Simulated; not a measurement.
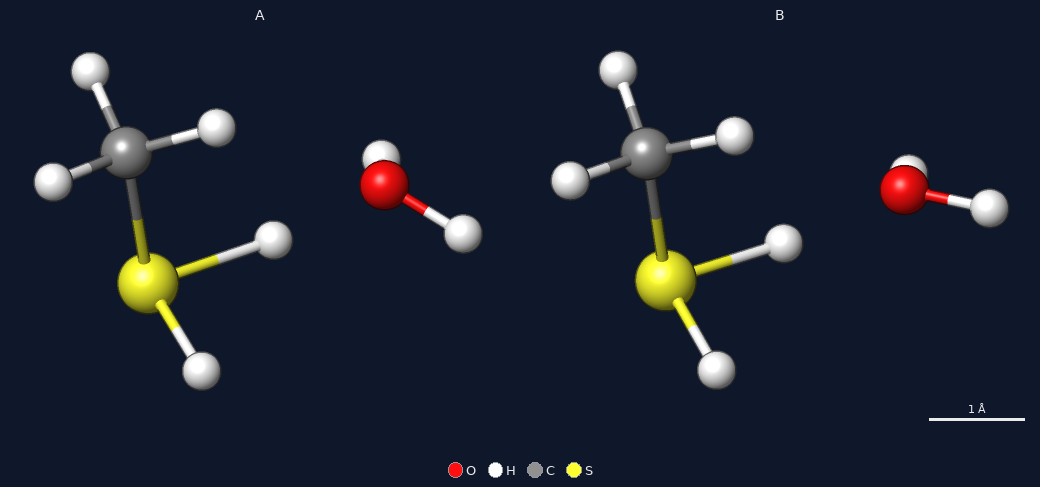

Two geometries of CH₇OS (charge +1), drawn at one scale. One is the start of a relaxation, the other its converged end. A ball-and-stick model, seen from a free direction.

Theory: RKS PBE0-D4/def2-TZVP. Settings: force threshold 0.005 eV/Å; at most 200 steps.

### Which one is relaxed?

Structure B is the relaxed one. The energy falls by 6.86 kJ/mol in 14 accepted moves (19 points after the start). Largest force component: 0.75 eV/Å at the start, 0.002 eV/Å at the end. The line search rejected the trial steps at points 6, 10, 11, 13, 15 of the run. The forces were under the threshold at step 12, but the run went on from there. The atom that moves furthest after the best rigid fit is an H atom (0.29 Å). By element the largest moves are H 0.29 Å, O 0.13 Å, S 0.04 Å, C 0.03 Å. Near-neighbour distances that change, for instance: H–O 1.390 → 1.536 Å, H–S 1.532 → 1.434 Å, C–S 1.832 → 1.805 Å, H–S 1.369 → 1.349 Å. The run took 27 s on 4 threads of Arm Neoverse V1 (shared host).
